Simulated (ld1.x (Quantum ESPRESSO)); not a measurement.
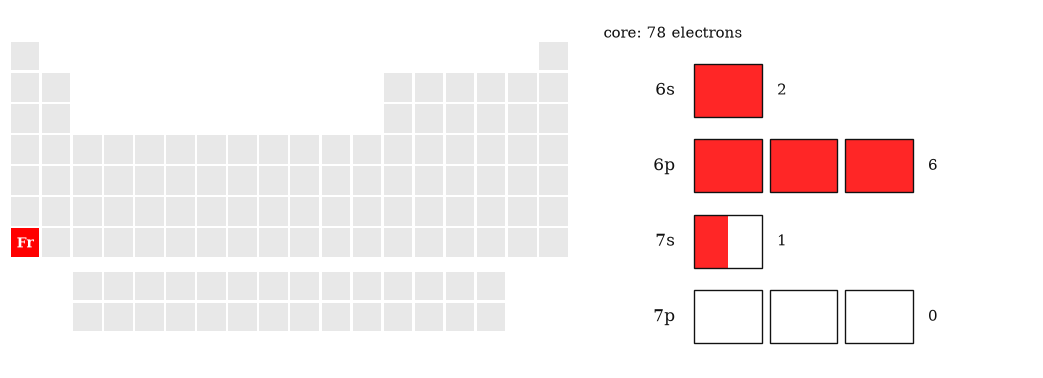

Figure 1. Left, the place of francium in the periodic table; right, the valence shells of the reference configuration: a box for each of the 2l + 1 orbitals, shaded by the share of the shell that is filled, with the electron count at the right.

Pseudopotential generation: Fr (part 1 of 2)

Francium (Fr, Z = 87), core [Xe] 4f14 5d10, reference valence 6s2 6p6 7s1 7p0, valence charge 9. Computed at this level: TM potential, PBE, scalar-relativistic, made with ld1.x (Quantum ESPRESSO) 7.5.

Key numbers:

- outcome: generated
- cutoffs needed: 15 Ry and 30 Ry (the cutoffs, on a coarse ladder, from which the occupation-weighted sum of valence levels, in a spherical-Bessel basis at the reference potential, stays within 10 and 1 mRy of its value at 400 Ry); ghost states and empty shells don't enter this sum
- ghost test: no ghost state below the valence levels in the s, p, d, f channels (spherical-Bessel basis up to 400 Ry, 20 bohr box)
- largest excitation error: -274 meV (all-electron minus pseudo) for 6s2 6p6 7s0 7p0, out of 5 test configurations
- range over which the phases arctan(r u′/u) at the test radius agree within 0.05 rad (a looser test near the poles than one of phase shifts): s: up to about -0.1 Ry; p: up to about 1.3 Ry; d: up to about 2.5 Ry
- hardware: 1 CPU thread, shared host
- wall time: 1.6 s

Remarks:

The scattering phases part by more than π/2 and stay apart in s from about 3.5 Ry: a level there is either far displaced or one that only the pseudo-atom has.

The input:
```
 &input
   title='Fr', zed=87., rel=1, dft='PBE', iswitch=3,
   config='[Rn] 6d-2 7s1 7p0',
   nld=3, rlderiv=3.10, eminld=-4.0, emaxld=5.0, deld=0.02
 /
 &inputp
   pseudotype=2, tm=.true., lloc=-2, rcloc=2.25,
   nlcc=.true., rcore=2.10,
   file_pseudopw='Fr.UPF', file_wfcaegen='ae.wfc', file_wfcncgen='nc.wfc', file_beta='beta', file_chi='chi'
 /
3
6S  1  0   2.00   0.00  2.85  2.85  0.0
6P  2  1   6.00   0.00  2.70  2.70  0.0
6D  3  2  -2.00   0.20  2.60  2.60  0.0
 &test
   configts(1)='6s2 6p6 7s1 7p0'
 /
```

Input of the test run:
```
 &input
   title='Fr', zed=87., rel=1, dft='PBE', iswitch=2,
   config='[Rn] 6d-2 7s1 7p0'
 /
 &test
   file_pseudo='Fr.UPF', nconf=6,
   configts(1)='6s2 6p6 7s1 7p0',
   configts(2)='6s2 6p6 7s0 7p0',
   configts(3)='6s2 6p6 7s0.5 7p0',
   configts(4)='6s2 6p6 7s0 7p1',
   configts(5)='6s2 6p5 7s1 7p0',
   configts(6)='6s1 6p6 7s1 7p0'
 /
```

Launched with:
```bash
ld1.x < Fr.in > Fr.out
```

Log:
```
     Program LD1 v.7.5
     --------------------------- All-electron run ----------------------------

     Fr
     scalar relativistic calculation

     atomic number is 87.00
     dft =PBE   lsd =0 sic =0 latt =0  beta=0.20 tr2=1.0E-14
     Exchange-correlation= PBE
                           (   1   4   3   4   0   0   0)
     mesh =1287 r(mesh) = 100.39294 a.u. xmin = -7.00 dx = 0.01250
     1 Ry =  13.60569312 eV, c = 137.03599908

     n l     nl                  e(Ry)          e(Ha)          e(eV)
     1 0     1S 1( 2.00)     -7454.2557     -3727.1278   -101420.3152
     2 0     2S 1( 2.00)     -1363.6448      -681.8224    -18553.3321
     2 1     2P 1( 6.00)     -1152.1225      -576.0612    -15675.4247
     3 0     3S 1( 2.00)      -336.3703      -168.1851     -4576.5508
     3 1     3P 1( 6.00)      -276.7859      -138.3930     -3765.8646
     4 0     4S 1( 2.00)       -81.3830       -40.6915     -1107.2723
     4 1     4P 1( 6.00)       -61.8903       -30.9452      -842.0611
     3 2     3D 1(10.00)      -220.7715      -110.3858     -3003.7498
     5 0     5S 1( 2.00)       -16.3009        -8.1504      -221.7846
     5 1     5P 1( 6.00)       -10.5502        -5.2751      -143.5433
     4 2     4D 1(10.00)       -40.8189       -20.4095      -555.3701
     6 0     6S 1( 2.00)        -2.0914        -1.0457       -28.4553
     5 2     5D 1(10.00)        -4.2350        -2.1175       -57.6198
     4 3     4F 1(14.00)       -17.9464        -8.9732      -244.1736
     6 1     6P 1( 6.00)        -0.8972        -0.4486       -12.2075
     7 0     7S 1( 1.00)        -0.1594        -0.0797        -2.1693
     7 1     7P 1( 0.00)        -0.0445        -0.0223        -0.6055

     final scf error:  1.7E-15 reached in  26 iterations

     Etot =  -48517.208602 Ry,  -24258.604301 Ha, -660110.251428 eV

     Ekin =   55907.774861 Ry,   27953.887430 Ha,  760664.027947 eV
     Encl = -121919.753412 Ry,  -60959.876706 Ha,-1658802.750553 eV
     Eh   =   18350.519882 Ry,    9175.259941 Ha,  249671.542162 eV
     Exc  =    -855.749933 Ry,    -427.874967 Ha,  -11643.070984 eV

     normalization and overlap integrals

     s(1S/1S) =  1.000000  <r> =   0.0148  <r2> =    0.0003  r(max) =   0.0090
     s(2S/2S) =  1.000000  <r> =   0.0622  <r2> =    0.0046  r(max) =   0.0528
     s(2P/2P) =  1.000000  <r> =   0.0572  <r2> =    0.0040  r(max) =   0.0443
     s(3S/3S) =  1.000000  <r> =   0.1604  <r2> =    0.0295  r(max) =   0.1491
     s(3P/3P) =  1.000000  <r> =   0.1635  <r2> =    0.0310  r(max) =   0.1491
     s(4S/4S) =  1.000000  <r> =   0.3501  <r2> =    0.1382  r(max) =   0.3317
     s(4P/4P) =  1.000000  <r> =   0.3751  <r2> =    0.1597  r(max) =   0.3531
     s(3D/3D) =  1.000000  <r> =   0.1484  <r2> =    0.0258  r(max) =   0.1220
     s(5S/5S) =  1.000000  <r> =   0.7497  <r2> =    0.6284  r(max) =   0.7023
     s(5P/5P) =  1.000000  <r> =   0.8475  <r2> =    0.8070  r(max) =   0.7859
     s(4D/4D) =  1.000000  <r> =   0.3914  <r2> =    0.1764  r(max) =   0.3576
     s(6S/6S) =  1.000000  <r> =   1.7622  <r2> =    3.4830  r(max) =   1.5826
     s(5D/5D) =  1.000000  <r> =   1.0341  <r2> =    1.2213  r(max) =   0.9018
     s(4F/4F) =  1.000000  <r> =   0.3972  <r2> =    0.1863  r(max) =   0.3156
     s(6P/6P) =  1.000000  <r> =   2.2592  <r2> =    5.7989  r(max) =   1.9330
     s(7S/7S) =  1.000000  <r> =   5.5138  <r2> =   34.7146  r(max) =   4.5795
     s(7P/7P) =  1.000000  <r> =   8.5605  <r2> =   84.0923  r(max) =   7.0048

     ------------------------ End of All-electron run ------------------------

     --------------------- Generating NC pseudopotential ---------------------

      Generating local potential from pseudized AE potential:
      Matching radius rcloc =   2.2500
      Enforcing V''(0)=0 (lloc=-2)

      Local pseudo, rcloc= 2.246 Estimated cut-off energy=     6.30 Ry

      Computing core charge for nlcc:

       r > 2.11 : true rho core
       r < 2.11 : rho core = a sin(br)/r    a=   0.70  b=   1.34

      Integrated core pseudo-charge :   2.25

      Wfc   6S  rcut= 2.884  Using Troullier-Martins method

      Wfc   6P  rcut= 2.675  Using Troullier-Martins method

      Wfc   6D  rcut= 2.609  Using Troullier-Martins method

     ------------------- End of pseudopotential generation -------------------

     --------------------------- All-electron run ----------------------------

     Fr
     scalar relativistic calculation

     atomic number is 87.00
     dft =PBE   lsd =0 sic =0 latt =0  beta=0.20 tr2=1.0E-14
     Exchange-correlation= PBE
                           (   1   4   3   4   0   0   0)
     mesh =1287 r(mesh) = 100.39294 a.u. xmin = -7.00 dx = 0.01250
     1 Ry =  13.60569312 eV, c = 137.03599908

     n l     nl                  e(Ry)          e(Ha)          e(eV)
     1 0     1S 1( 2.00)     -7454.2557     -3727.1278   -101420.3152
     2 0     2S 1( 2.00)     -1363.6448      -681.8224    -18553.3321
     2 1     2P 1( 6.00)     -1152.1225      -576.0612    -15675.4247
     3 0     3S 1( 2.00)      -336.3703      -168.1851     -4576.5508
     3 1     3P 1( 6.00)      -276.7859      -138.3930     -3765.8646
     4 0     4S 1( 2.00)       -81.3830       -40.6915     -1107.2723
     4 1     4P 1( 6.00)       -61.8903       -30.9452      -842.0611
     3 2     3D 1(10.00)      -220.7715      -110.3858     -3003.7498
     5 0     5S 1( 2.00)       -16.3009        -8.1504      -221.7846
     5 1     5P 1( 6.00)       -10.5502        -5.2751      -143.5433
     4 2     4D 1(10.00)       -40.8189       -20.4095      -555.3701
     6 0     6S 1( 2.00)        -2.0914        -1.0457       -28.4553
     5 2     5D 1(10.00)        -4.2350        -2.1175       -57.6198
     4 3     4F 1(14.00)       -17.9464        -8.9732      -244.1736
     6 1     6P 1( 6.00)        -0.8972        -0.4486       -12.2075
     7 0     7S 1( 1.00)        -0.1594        -0.0797        -2.1693
     7 1     7P 1( 0.00)        -0.0445        -0.0223        -0.6055

     final scf error:  1.7E-15 reached in  26 iterations

     Etot =  -48517.208602 Ry,  -24258.604301 Ha, -660110.251428 eV

     Ekin =   55907.774861 Ry,   27953.887430 Ha,  760664.027947 eV
     Encl = -121919.753412 Ry,  -60959.876706 Ha,-1658802.750553 eV
     Eh   =   18350.519882 Ry,    9175.259941 Ha,  249671.542162 eV
     Exc  =    -855.749933 Ry,    -427.874967 Ha,  -11643.070984 eV

     normalization and overlap integrals

     s(1S/1S) =  1.000000  <r> =   0.0148  <r2> =    0.0003  r(max) =   0.0090
     s(2S/2S) =  1.000000  <r> =   0.0622  <r2> =    0.0046  r(max) =   0.0528
     s(2P/2P) =  1.000000  <r> =   0.0572  <r2> =    0.0040  r(max) =   0.0443
     s(3S/3S) =  1.000000  <r> =   0.1604  <r2> =    0.0295  r(max) =   0.1491
     s(3P/3P) =  1.000000  <r> =   0.1635  <r2> =    0.0310  r(max) =   0.1491
     s(4S/4S) =  1.000000  <r> =   0.3501  <r2> =    0.1382  r(max) =   0.3317
     s(4P/4P) =  1.000000  <r> =   0.3751  <r2> =    0.1597  r(max) =   0.3531
     s(3D/3D) =  1.000000  <r> =   0.1484  <r2> =    0.0258  r(max) =   0.1220
     s(5S/5S) =  1.000000  <r> =   0.7497  <r2> =    0.6284  r(max) =   0.7023
     s(5P/5P) =  1.000000  <r> =   0.8475  <r2> =    0.8070  r(max) =   0.7859
     s(4D/4D) =  1.000000  <r> =   0.3914  <r2> =    0.1764  r(max) =   0.3576
     s(6S/6S) =  1.000000  <r> =   1.7622  <r2> =    3.4830  r(max) =   1.5826
     s(5D/5D) =  1.000000  <r> =   1.0341  <r2> =    1.2213  r(max) =   0.9018
     s(4F/4F) =  1.000000  <r> =   0.3972  <r2> =    0.1863  r(max) =   0.3156
     s(6P/6P) =  1.000000  <r> =   2.2592  <r2> =    5.7989  r(max) =   1.9330
     s(7S/7S) =  1.000000  <r> =   5.5138  <r2> =   34.7146  r(max) =   4.5795
     s(7P/7P) =  1.000000  <r> =   8.5605  <r2> =   84.0923  r(max) =   7.0048

     ------------------------ End of All-electron run ------------------------

     Computing logarithmic derivative in   3.08904
     Computing logarithmic derivative in   3.08904
     Computing the partial wave expansion
     R is outside the sphere for l=    0 j= 0.00
     R is outside the sphere for l=    1 j= 0.00
     R is outside the sphere for l=    2 j= 0.00

     ---------------------- Testing the pseudopotential ----------------------

     Fr
     scalar relativistic calculation

     atomic number is 87.00   valence charge is  9.00
     dft =PBE   lsd =0 sic =0 latt =0  beta=0.20 tr2=1.0E-14
     mesh =1287 r(mesh) = 100.39294 xmin = -7.00 dx = 0.01250

     n l     nl             e AE (Ry)        e PS (Ry)    De AE-PS (Ry)
     1 0     6S   1( 2.00)       -2.09143       -2.09143       -0.00000
     2 1     6P   1( 6.00)       -0.89723       -0.89723        0.00000
     2 0     7S   1( 1.00)       -0.15944       -0.16740        0.00796  !
     3 1     7P   1( 0.00)       -0.04450       -0.04480        0.00029

     eps = 5.9E-15  iter = 11

     Etot =  -48517.208602 Ry,  -24258.604301 Ha, -660110.251428 eV
     Etotps =   -40.034649 Ry,     -20.017324 Ha,    -544.699142 eV

     Ekin =       8.435155 Ry,       4.217578 Ha,     114.766136 eV
     Encl =     -75.043003 Ry,     -37.521502 Ha,   -1021.012074 eV
     Ehrt =      30.772386 Ry,      15.386193 Ha,     418.679638 eV
     Ecxc =      -7.540834 Ry,      -3.770417 Ha,    -102.598280 eV
     (Ecc =      -0.896000 Ry,      -0.448000 Ha,     -12.190700 eV)
     Epseu=       3.341648 Ry,       1.670824 Ha,      45.465438 eV

     ---------------------- End of pseudopotential test ----------------------
```

Output of the test run (extracts):
```
     ---------------------- Testing the pseudopotential ----------------------

     Fr
     scalar relativistic calculation

     atomic number is 87.00   valence charge is  9.00
     dft =PBE   lsd =0 sic =0 latt =0  beta=0.20 tr2=1.0E-14
     mesh =1287 r(mesh) = 100.39294 xmin = -7.00 dx = 0.01250

     n l     nl             e AE (Ry)        e PS (Ry)    De AE-PS (Ry)
     1 0     6S   1( 2.00)       -2.09143       -2.09143       -0.00000
     2 1     6P   1( 6.00)       -0.89723       -0.89723        0.00000
     2 0     7S   1( 1.00)       -0.15944       -0.16740        0.00796  !
     3 1     7P   1( 0.00)       -0.04450       -0.04480        0.00029

     eps = 6.1E-15  iter = 11

     Etot =  -48517.208602 Ry,  -24258.604301 Ha, -660110.251427 eV
     Etotps =   -40.034649 Ry,     -20.017324 Ha,    -544.699143 eV

     Ekin =       8.435155 Ry,       4.217578 Ha,     114.766135 eV
     Encl =     -75.043003 Ry,     -37.521502 Ha,   -1021.012074 eV
     Ehrt =      30.772386 Ry,      15.386193 Ha,     418.679638 eV
     Ecxc =      -7.540834 Ry,      -3.770417 Ha,    -102.598280 eV
     (Ecc =      -0.896000 Ry,      -0.448000 Ha,     -12.190700 eV)
     Epseu=       3.341648 Ry,       1.670824 Ha,      45.465438 eV

     ---------------------- End of pseudopotential test ----------------------

     ---------------------- Testing the pseudopotential ----------------------

     Fr
     scalar relativistic calculation

     atomic number is 87.00   valence charge is  9.00
     dft =PBE   lsd =0 sic =0 latt =0  beta=0.20 tr2=1.0E-14
     mesh =1287 r(mesh) = 100.39294 xmin = -7.00 dx = 0.01250

     n l     nl             e AE (Ry)        e PS (Ry)    De AE-PS (Ry)
     1 0     6S   1( 2.00)       -2.47981       -2.49791        0.01810  !
     2 1     6P   1( 6.00)       -1.27992       -1.29539        0.01547  !
     2 0     7S   1( 0.00)       -0.43689       -0.47589        0.03900  !
     3 1     7P   1( 0.00)       -0.24530       -0.12267       -0.12264  !

     eps = 2.5E-15  iter =  7

     Etot =  -48516.911994 Ry,  -24258.455997 Ha, -660106.215868 eV
     Etotps =   -39.717907 Ry,     -19.858954 Ha,    -540.389656 eV
     dEtot_ae =       0.296608 Ry
     dEtot_ps =       0.316741 Ry,   Delta E=      -0.020133 Ry

     Ekin =       8.296820 Ry,       4.148410 Ha,     112.883989 eV
     Encl =     -71.404260 Ry,     -35.702130 Ha,    -971.504451 eV
     Ehrt =      27.375790 Ry,      13.687895 Ha,     372.466591 eV
     Ecxc =      -7.273606 Ry,      -3.636803 Ha,     -98.962446 eV
     (Ecc =      -0.896000 Ry,      -0.448000 Ha,     -12.190700 eV)
     Epseu=       3.287349 Ry,       1.643674 Ha,      44.726661 eV

     ---------------------- End of pseudopotential test ----------------------
```

(Continued in part 2.)
